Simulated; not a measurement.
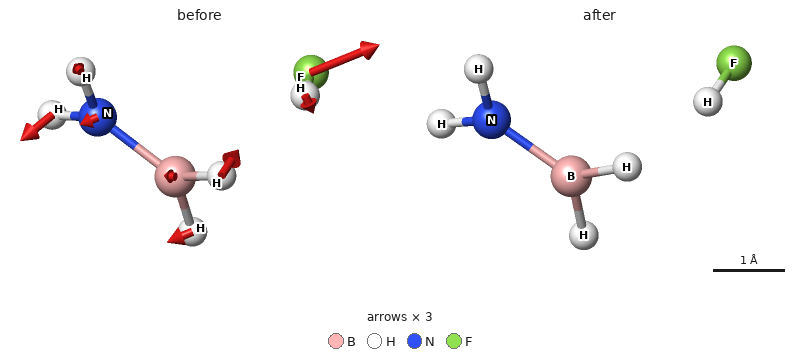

The structure of BNH5F before (left) and after (right) a relaxation, at one scale. The red arrows give the displacements, magnified 3 times.

Style: ball-and-stick. Shown at a tilt.

The run was meant to prepare an end point of a later path (reaction) calculation, from a guessed geometry; whether the relaxed structure still is that end point isn't judged here.

Method: RKS B3LYP/def2-SVP.

Input file:
```yaml
crystal:
  periodic: [false, false, false]
  atoms:
    - { symbol: B, position_ang: [-0.066908, -0.13127, -0.09934] }
    - { symbol: H, position_ang: [-0.075262, -0.51905, 1.039453] }
    - { symbol: H, position_ang: [0.963249, 0.173428, -0.64041] }
    - { symbol: "N", position_ang: [-1.271122, -0.152828, -0.784367] }
    - { symbol: H, position_ang: [-2.145794, -0.428799, -0.355971] }
    - { symbol: H, position_ang: [-1.365506, 0.106799, -1.757292] }
    - { symbol: F, position_ang: [-0.113288, 2.076389, 1.132881] }
    - { symbol: H, position_ang: [-0.156669, 1.259231, 1.565446] }
basis:
  gaussian: { orbitals: def2-SVP }
hamiltonian:
  xc: b3lyp
relax:
  f_tol: 0.03
  max_steps: 50
output:
  orbitals: {}
```

Run as
```bash
dft run input.yaml --threads 1 --pin off --max-ram 2048MiB --backend cpu --events-out ev --progress --plain --runs-dir out
```

**What changed between the two?**

The largest move after the best rigid fit is that of F7, 0.39 Å. Largest moves by element: F 0.39 Å, H 0.21 Å, N 0.09 Å, B 0.06 Å. Among the contacts that change: B1–H2 1.203 → 1.216 Å, F7–H8 0.926 → 0.933 Å. Over 7 accepted moves (8 points after the start) the energy falls by 6.80 kJ/mol. Largest force component: 0.45 eV/Å at the start, 0.0096 eV/Å at the end. The line search rejected the trial step at point 2 of the run, counted from 0.

Cost: the B3LYP/def2-SVP relaxation behind this (8 atoms in its input) took 29 s of wall time on one thread of Arm Neoverse N1, with a peak memory of 0.13 GiB. The host was shared, so the time is rough. The program was a development build.
